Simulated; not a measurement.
Run report: H₂O, geometry relaxation

The run: geometry relaxation of H₂O (molecule in a box, 3 atoms in the cell). Method and program: DFT PBEsol, scalar-relativistic, plane waves, PAW, no spin polarisation.

It belongs to a series of runs on one base structure; here: gas reference in a box of 15 x 15.5 x 16 A.

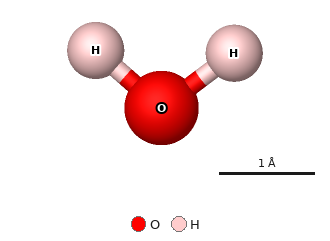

**Figure 1.** The starting structure (ball-and-stick view of the molecule without its box, seen on its broad side).

**The input**
```yaml
crystal:
  lattice:
    - [15.0, 0.0, 0.0]
    - [0.0, 15.5, 0.0]
    - [0.0, 0.0, 16.0]
  atoms:
    - { symbol: O, position: [0.5011452656, 0.4800741017, 0.484552565] }
    - { symbol: H, position: [0.5482155136, 0.5110123779, 0.5060858564] }
    - { symbol: H, position: [0.4506392208, 0.5089135204, 0.5093615786] }
  symmetry: { detect: false }
basis:
  ecutwfc: 420
kpoints:
  mp_grid: { grid: [1, 1, 1] }
hamiltonian:
  xc: pbesol
scf:
  occupations: { method: gaussian, width: 0.005 }
output:
  forces: true
  eigenvalues: true
relax:
  adjacent_minimum: "off"
  f_tol: 0.01
  max_steps: 80
```

**Output**
```
Engine: dft, x86_64-unknown-linux-gnu
Pseudopotentials: kind: paw
Pseudopotential: O, paw, valence charge 6, recommended cutoff 420 eV (normal), O.paw
Pseudopotential: H, paw, valence charge 1, recommended cutoff 420 eV (normal), H.paw
Functional definition: PBEsol
  exchange = pbesol_x
  correlation = pbesol_c
Crystal: 3 atoms, lattice volume = 3720.000 Å³
Basis set: ecut = 420 eV, 72689 PW (Γ), exchange–correlation on 216×216×216 points (8 copies of the dense FFT grid, shifted against one another)
Bands: 8, of which v1, the nominal top of the filled ones, is band 4 counted from 1 (3 counted from 0)
Symmetry: 1 space group operations
k-points: 1
Non-local potential: O, projectors of the file, l = 0: 2, l = 1: 2, l = 2: 1
Non-local potential: H, projectors of the file, l = 0: 2, l = 1: 1
PAW form: soft (Blöchl's): semilocal exchange-correlation on the pseudo side does not see the compensation charge
PAW frozen core: O, regenerated for the run's functional, and the local potential with it (the file was generated under x = pbe(κ = 0.804, μ = 0.2195149727645171), c = pbe(β = 0.06672455060314922))
PAW one-centre angular grid: O, 110 points (default); XC on 64 Gauss nodes
PAW one-centre angular grid: H, 110 points (default); XC on 64 Gauss nodes
Initial density: superposition of atomic densities (neutral atoms: chi_scale 0, normalization atom), corrected by the library's trained network
Initial wavefunctions: pseudopotential atomic-orbital guess
Functional: x = pbesol(κ = 0.804, μ = 0.12345679012345678), c = pbesol(β = 0.046)
SCF iter   1: F=—  HF=-592.057451 eV  |F-HF|=—  |Δ(HF+E_count)|=         —  Δρ=3.94e-4  dr2=3.74e-3  ethr=1.77e-3  ⟨swp⟩=9.0  Hψ=93  notcnv=0
preconditioner: auto → Resta (q_TF=auto, 0.980 Å⁻¹)  ε∞=1.0  [insulator: Δε(μ)=6.371 eV  Ē_g=9.855 eV  σ=0.005 eV  W_gap=1.00  n_scr=64 (ndim 8)  ℏωp=1.5 eV  f_vac=0.957  D(μ)=0.00/eV (n_scr^D=0)  ε∞_Penn≈1.0  vacuum switching on, ρ_ref=7.0e-3 e/Å³]
SCF iter   2: F=—  HF=-592.057887 eV  |F-HF|=—  |Δ(HF+E_count)|=   4.35e-4  Δρ=1.44e-4  dr2=6.25e-4  ethr=4.67e-5  ⟨swp⟩=5.0  Hψ=29  notcnv=0
SCF iter   3: F=—  HF=-592.058562 eV  |F-HF|=—  |Δ(HF+E_count)|=   6.76e-4  Δρ=9.76e-5  dr2=2.14e-4  ethr=7.81e-6  ⟨swp⟩=6.0  Hψ=28  notcnv=0
SCF iter   4: F=—  HF=-592.058673 eV  |F-HF|=—  |Δ(HF+E_count)|=   1.11e-4  Δρ=1.51e-5  dr2=4.71e-6  ethr=2.68e-6  ⟨swp⟩=7.0  Hψ=30  notcnv=0
iter 5 did not close the SCF: its close was put off for the readings that it lacked (scf_convergence_deferred on its scf_iter line)
SCF iter   5: F=-592.058737 eV  HF=-592.058734 eV  |F-HF|=2.31e-6  |Δ(HF+E_count)|=   6.11e-5  Δρ=5.64e-6  dr2=6.03e-7  ethr=5.88e-8  ⟨swp⟩=8.0  Hψ=41  notcnv=0
iter 6 did not close the SCF: its close was put off until two iterations running show no level that it waits for move by more than its bar (scf_convergence_deferred on its scf_iter line)
SCF iter   6: F=-592.058740 eV  HF=-592.058740 eV  |F-HF|=4.06e-9  |Δ(HF+E_count)|=   5.83e-6  Δρ=9.95e-7  dr2=3.14e-8  ethr=7.54e-9  ⟨swp⟩=7.0  Hψ=88  notcnv=0
iter 7 did not close the SCF: its close was put off until two iterations running show no level that it waits for move by more than its bar (scf_convergence_deferred on its scf_iter line)
SCF iter   7: F=-592.058740 eV  HF=-592.058740 eV  |F-HF|=1.93e-10  |Δ(HF+E_count)|=   1.26e-8  Δρ=1.53e-7  dr2=7.49e-10  ethr=3.93e-10  ⟨swp⟩=7.0  Hψ=52  notcnv=0
SCF iter   8: F=-592.058740 eV  HF=-592.058740 eV  |F-HF|=4.79e-11  |Δ(HF+E_count)|=  5.08e-10  Δρ=1.72e-8  dr2=8.72e-12  ethr=9.37e-12  ⟨swp⟩=1.0  Hψ=23  notcnv=0
SCF 1 converged in 8 iterations: F = -592.058740 eV  dr2 = 8.72e-12
  greatest PAW one-centre occupation: 0.872 electrons in one spin orbital (limit 2), on the O atom at site 0 (counted from 0), in its partial waves of l = 0
relax step   1: F+E_penalty+E_count = -592.05874004 eV  Δ(F+E_penalty+E_count) = +0.000e0 eV  max|allowed force component| = 2.466e0 eV/Å  Δτ_max = 0.0000 Å  (8 SCF iters, dr2 threshold 2.50e-6 eV, accepted)
Initial density: handed on by an earlier stage of this run
Initial wavefunctions: those handed on with the density
iter 1 solved again at ethr=2.46e-4 eV; its pass at ethr=3.10e-3 eV (dr2=1.97e-2 eV) is discarded
SCF iter   1: F=—  HF=-592.136994 eV  |F-HF|=—  |Δ(HF+E_count)|=         —  Δρ=9.63e-4  dr2=2.08e-2  ethr=2.46e-4  ⟨swp⟩=1.0  Hψ=47  notcnv=0
preconditioner: auto → Resta (q_TF=auto, 0.980 Å⁻¹)  ε∞=1.0  [insulator: Δε(μ)=6.207 eV  Ē_g=9.676 eV  σ=0.005 eV  W_gap=1.00  n_scr=64 (ndim 8)  ℏωp=1.5 eV  f_vac=0.969  D(μ)=0.00/eV (n_scr^D=0)  ε∞_Penn≈1.0  vacuum switching on, ρ_ref=6.8e-3 e/Å³]
SCF iter   2: F=—  HF=-592.132408 eV  |F-HF|=—  |Δ(HF+E_count)|=   4.59e-3  Δρ=4.41e-4  dr2=4.39e-3  ethr=2.46e-4  ⟨swp⟩=3.0  Hψ=16  notcnv=0
SCF iter   3: F=—  HF=-592.131415 eV  |F-HF|=—  |Δ(HF+E_count)|=   9.92e-4  Δρ=1.64e-4  dr2=3.12e-4  ethr=5.49e-5  ⟨swp⟩=3.0  Hψ=15  notcnv=0
SCF iter   4: F=-592.131527 eV  HF=-592.131508 eV  |F-HF|=1.84e-5  |Δ(HF+E_count)|=   9.31e-5  Δρ=4.74e-5  dr2=2.52e-5  ethr=1.25e-6  ⟨swp⟩=8.0  Hψ=76  notcnv=0
SCF 2 converged in 4 iterations: F = -592.131527 eV  dr2 = 2.52e-5
  greatest PAW one-centre occupation: 0.869 electrons in one spin orbital (limit 2), on the O atom at site 0 (counted from 0), in its partial waves of l = 0
relax step   2: F+E_penalty+E_count = -592.13152677 eV  Δ(F+E_penalty+E_count) = -7.279e-2 eV  max|allowed force component| = 4.960e-1 eV/Å  Δτ_max = 0.0308 Å  (4 SCF iters, dr2 threshold 1.00e-4 eV, accepted)
SCF iter   1: F=—  HF=-592.135309 eV  |F-HF|=—  |Δ(HF+E_count)|=         —  Δρ=2.75e-4  dr2=1.39e-3  ethr=3.93e-4  ⟨swp⟩=3.0  Hψ=30  notcnv=0
preconditioner: auto → Resta (q_TF=auto, 0.980 Å⁻¹)  ε∞=1.0  [insulator: Δε(μ)=6.274 eV  Ē_g=9.764 eV  σ=0.005 eV  W_gap=1.00  n_scr=64 (ndim 8)  ℏωp=1.5 eV  f_vac=0.969  D(μ)=0.00/eV (n_scr^D=0)  ε∞_Penn≈1.0  vacuum switching on, ρ_ref=6.9e-3 e/Å³]
SCF iter   2: F=—  HF=-592.135207 eV  |F-HF|=—  |Δ(HF+E_count)|=   1.02e-4  Δρ=1.21e-4  dr2=2.38e-4  ethr=1.73e-5  ⟨swp⟩=4.0  Hψ=28  notcnv=0
SCF iter   3: F=—  HF=-592.135214 eV  |F-HF|=—  |Δ(HF+E_count)|=   7.37e-6  Δρ=5.69e-5  dr2=5.31e-5  ethr=2.98e-6  ⟨swp⟩=4.0  Hψ=19  notcnv=0
SCF iter   4: F=-592.135233 eV  HF=-592.135231 eV  |F-HF|=1.90e-6  |Δ(HF+E_count)|=   1.70e-5  Δρ=9.79e-6  dr2=1.54e-6  ethr=1.92e-7  ⟨swp⟩=14.0  Hψ=64  notcnv=0
SCF 3 converged in 4 iterations: F = -592.135233 eV  dr2 = 1.54e-6
  greatest PAW one-centre occupation: 0.868 electrons in one spin orbital (limit 2), on the O atom at site 0 (counted from 0), in its partial waves of l = 0
relax step   3: F+E_penalty+E_count = -592.13523282 eV  Δ(F+E_penalty+E_count) = -3.706e-3 eV  max|allowed force component| = 2.194e-2 eV/Å  Δτ_max = 0.0114 Å  (4 SCF iters, dr2 threshold 1.54e-5 eV, accepted)
iter 1 solved again at ethr=1.93e-8 eV; its pass at ethr=3.10e-3 eV (dr2=1.54e-6 eV) is discarded
SCF iter   1: F=—  HF=-592.135230 eV  |F-HF|=—  |Δ(HF+E_count)|=         —  Δρ=9.78e-6  dr2=1.54e-6  ethr=1.93e-8  ⟨swp⟩=1.0  Hψ=40  notcnv=0
preconditioner: auto → Resta (q_TF=auto, 0.980 Å⁻¹)  ε∞=1.0  [insulator: Δε(μ)=6.302 eV  Ē_g=9.818 eV  σ=0.005 eV  W_gap=1.00  n_scr=64 (ndim 8)  ℏωp=1.5 eV  f_vac=0.969  D(μ)=0.00/eV (n_scr^D=0)  ε∞_Penn≈1.0  vacuum switching on, ρ_ref=7.0e-3 e/Å³]
SCF iter   2: F=—  HF=-592.135232 eV  |F-HF|=—  |Δ(HF+E_count)|=   2.79e-6  Δρ=4.91e-6  dr2=3.55e-7  ethr=1.93e-8  ⟨swp⟩=3.0  Hψ=13  notcnv=0
SCF iter   3: F=—  HF=-592.135233 eV  |F-HF|=—  |Δ(HF+E_count)|=   7.27e-7  Δρ=2.72e-6  dr2=2.00e-7  ethr=1.25e-9  ⟨swp⟩=13.0  Hψ=60  notcnv=0
SCF iter   4: F=-592.135233 eV  HF=-592.135233 eV  |F-HF|=3.55e-9  |Δ(HF+E_count)|=   1.52e-8  Δρ=3.16e-7  dr2=2.25e-9  ethr=1.25e-9  ⟨swp⟩=8.0  Hψ=51  notcnv=0
SCF 4 converged in 4 iterations: F = -592.135233 eV  dr2 = 2.25e-9
relax step   4: F+E_penalty+E_count = -592.13523305 eV  Δ(F+E_penalty+E_count) = -2.268e-7 eV  max|allowed force component| = 2.292e-2 eV/Å  Δτ_max = 0.0000 Å  (4 SCF iters, accepted)
SCF iter   1: F=—  HF=-592.135244 eV  |F-HF|=—  |Δ(HF+E_count)|=         —  Δρ=1.77e-5  dr2=7.07e-6  ethr=3.66e-7  ⟨swp⟩=2.0  Hψ=32  notcnv=0
preconditioner: auto → Resta (q_TF=auto, 0.980 Å⁻¹)  ε∞=1.0  [insulator: Δε(μ)=6.298 eV  Ē_g=9.815 eV  σ=0.005 eV  W_gap=1.00  n_scr=64 (ndim 8)  ℏωp=1.5 eV  f_vac=0.969  D(μ)=0.00/eV (n_scr^D=0)  ε∞_Penn≈1.0  vacuum switching on, ρ_ref=7.0e-3 e/Å³]
SCF iter   2: F=—  HF=-592.135244 eV  |F-HF|=—  |Δ(HF+E_count)|=   6.12e-8  Δρ=8.27e-6  dr2=1.78e-6  ethr=8.84e-8  ⟨swp⟩=2.0  Hψ=24  notcnv=0
iter 3 did not close the SCF: its close was put off until two iterations running show no level that it waits for move by more than its bar (scf_convergence_deferred on its scf_iter line)
SCF iter   3: F=-592.135244 eV  HF=-592.135244 eV  |F-HF|=9.89e-8  |Δ(HF+E_count)|=   3.76e-7  Δρ=3.07e-6  dr2=9.69e-8  ethr=1.25e-9  ⟨swp⟩=7.0  Hψ=50  notcnv=0
SCF iter   4: F=-592.135244 eV  HF=-592.135244 eV  |F-HF|=2.34e-8  |Δ(HF+E_count)|=   9.11e-8  Δρ=7.55e-7  dr2=4.42e-9  ethr=1.21e-9  ⟨swp⟩=4.0  Hψ=45  notcnv=0
SCF 5 converged in 4 iterations: F = -592.135244 eV  dr2 = 4.42e-9
relax step   5: F+E_penalty+E_count = -592.13524405 eV  Δ(F+E_penalty+E_count) = -1.100e-5 eV  max|allowed force component| = 3.543e-4 eV/Å  Δτ_max = 0.0005 Å  (4 SCF iters, accepted)
```

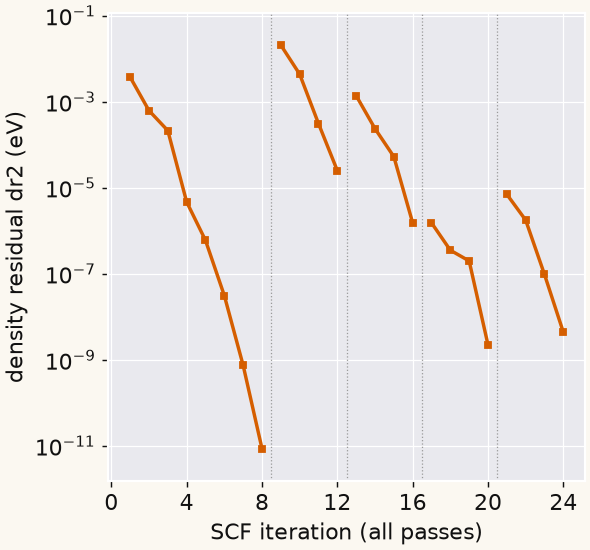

**Figure 2.** Convergence of the self-consistent field: density residual dr2 against the SCF iteration. The dotted lines part the SCF passes of the relaxation: geometry steps, rejected trials and re-solves on a re-selected basis. The 5 passes take 4 to 8 iterations each, 24 in all.

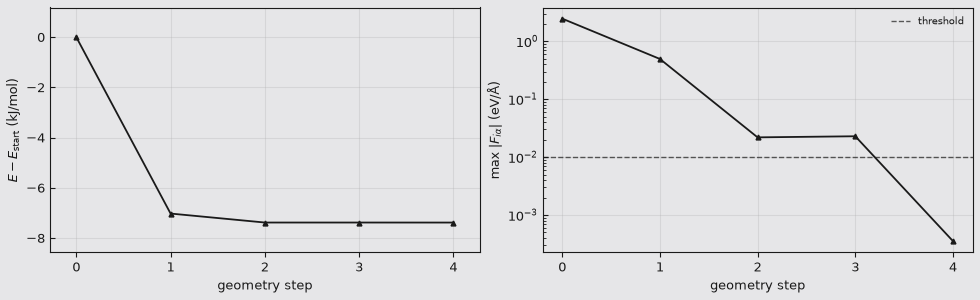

**Figure 3.** Progress of the relaxation, step by step (the first geometry is step 0 here and step 1 in the log).

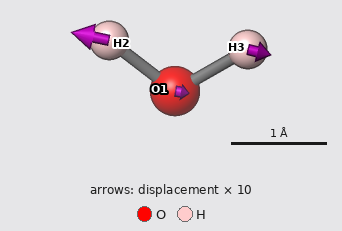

**Figure 4.** The starting structure with the displacements as pink arrows, magnified 10 times (ball-and-stick view of the molecule without its box, seen at a tilt). The two geometries are laid on each other by the best rigid fit. The largest move after the best rigid fit is that of H2, 0.042 Å. By element the largest moves are H 0.042 Å, O 0.016 Å. Among the contacts that change: O1–H2 0.920 → 0.971 Å, O1–H3 0.965 → 0.971 Å. Among the angles that change: H2–O1–H3 101.9° → 104.2°. Over 4 geometry steps the energy falls by 7.38 kJ/mol. The largest force component goes from 2.5 to 0.00035 eV/Å. (Atoms are counted from 1 in the order of the input.)

```
SCF converged after 4 iterations
Free energy (F): -592.135244 eV
Harris-Foulkes:  -592.135244 eV  (|F-HF|=2.34e-8)
Internal energy: -592.135244 eV  (E = F + TS)
E sigma→0 (E₀):  -592.135244 eV
Fermi energy:    -3.996849 eV
--- Per-component energies (eV) ---
  E_band       = -108.890448
  E_kinetic    = 201.534844
  E_local      = -1201.605039  (includes V_loc(G=0)·N_el)
  E_nonlocal   = 51.945354
  E_hartree    = 495.583990
  E_xc         = -89.010433
  E_vxc        = -114.313959  (∫ρ·V_xc dr)
  E_paw        = -153.894257  (= ΣΔE_a)
  E_vpaw       = -37.619650  (= ΣTr[D̂ρ^β])
  E_aug_tail   = -0.000011  (compensation charges beyond the density's cutoff)
  E_ewald      = 103.275020
  E_core_change = 0.035288  (= ΣΔE_core)
  E_smearing   = -0.000000  (= −TS)
  E_closure    = -0.000000  (closes the sum)
  Σ components = -592.135244   (vs F -592.135244, Δ=0.00e0)
--- Forces (eV/Å), atoms counted from 1 ---
  atom   1  O     -0.00035332    -0.00026768     0.00011744
  atom   2  H      0.00024716     0.00023382    -0.00000650
  atom   3  H      0.00010915    -0.00000007    -0.00013834
  max |Σ_I F_I| component: 3.39e-5 eV/Å
--- Band table (eV) ---
  k-point 0: bands = ["-25.1076", "-12.9597", "-9.2311", "-7.1469", "-0.8468", "0.1081", "0.4081", "0.4908"]
--- Relaxed structure (5 steps of the walk, 5 accepted, 0 SCFs on fresh bases) ---
  F+E_penalty+E_count = -592.13524405 eV   max|allowed force component| = 3.543e-4 eV/Å
  atoms:
    - { symbol: O, position: [0.5000915782094697, 0.47995137077823125, 0.4845115564278186] }
    - { symbol: H, position: [0.5509639276116092, 0.5114455923058796, 0.5062820112304008] }
    - { symbol: H, position: [0.44894449417892096, 0.5086030369158892, 0.5092064323417804] }
```

**Results in brief**

```csv
quantity,value
outcome,converged
electrons treated,8
free energy,−592.1352 eV
Fermi energy,−3.997 eV
gap on the k-point mesh,6.30 eV
final volume,3720.00 Å³
largest force (length of the vector) at the end,under 0.001 eV/Å
hardware,"1 thread of an x86-64 CPU, shared host"
wall time,36 s
peak memory,1.7 GiB
```
